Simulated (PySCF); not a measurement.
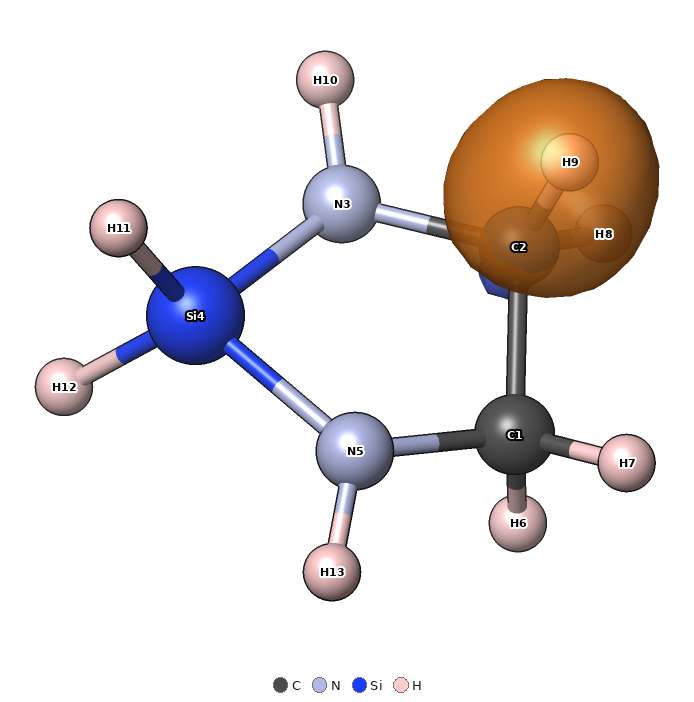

Figure. C2H8N2Si, SMILES `C1CN[SiH2]N1`. Intrinsic bond orbitals (IBO), occupied; each surface holds about 70 % of the orbital's density. Energies are diagonal elements of the Fock matrix.

Computed with PySCF, BLYP/def2-SVPD, geometry: GFN2-xTB. No frequency check shows the geometry to be a minimum.

Geometry (Å), atoms numbered from 1:

```
C1      -1.2760    0.7436   -0.1764
C2      -1.2769   -0.7424    0.1767
N3       0.0406   -1.2282   -0.1727
Si4      1.2361   -0.0003    0.0005
N5       0.0424    1.2277    0.1717
H6      -1.4872    0.8683   -1.2475
H7      -2.0425    1.2828    0.3900
H8      -2.0446   -1.2806   -0.3888
H9      -1.4871   -0.8668    1.2481
H10      0.1941   -2.1931    0.0666
H11      2.0516    0.0293    1.2165
H12      2.0503   -0.0324   -1.2194
H13      0.1969    2.1924   -0.0677
```

Q: What does this orbital represent?

A: σ bond C2–H9 (C2 56 %, H9 43 %; −11.4 eV).

The PySCF run behind this (13 atoms in its input) needed 46 s on one thread of Arm Neoverse N1. The host was shared with other jobs.
